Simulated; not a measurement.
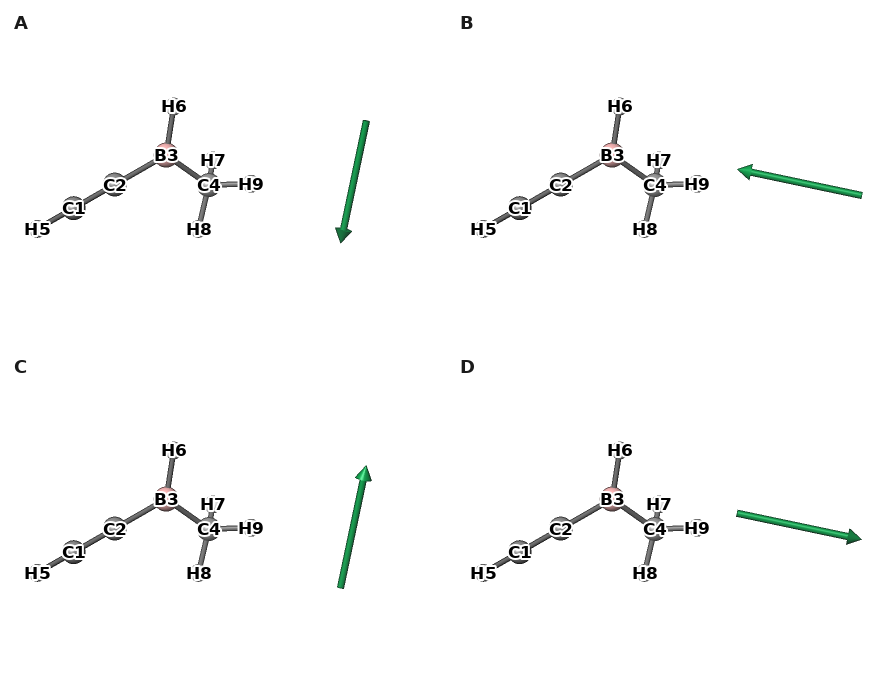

The same molecule four times, each with an arrow. The geometry was computed by an optimisation with PBE0-D4/def2-TZVP. No frequency run is at hand to confirm it as a minimum. Method: RKS PBE0-D4/def2-TZVP.

Which arrow points along the dipole moment, from the negative to the positive end?

A. The dipole moment is 0.59 D; it points from the side of H6 to the side of H5 (the outermost atoms at the two ends).

Cost: the run behind this (9 atoms in its input) needed 9 s of wall time on 4 threads (processor not recorded). The program was a development build.
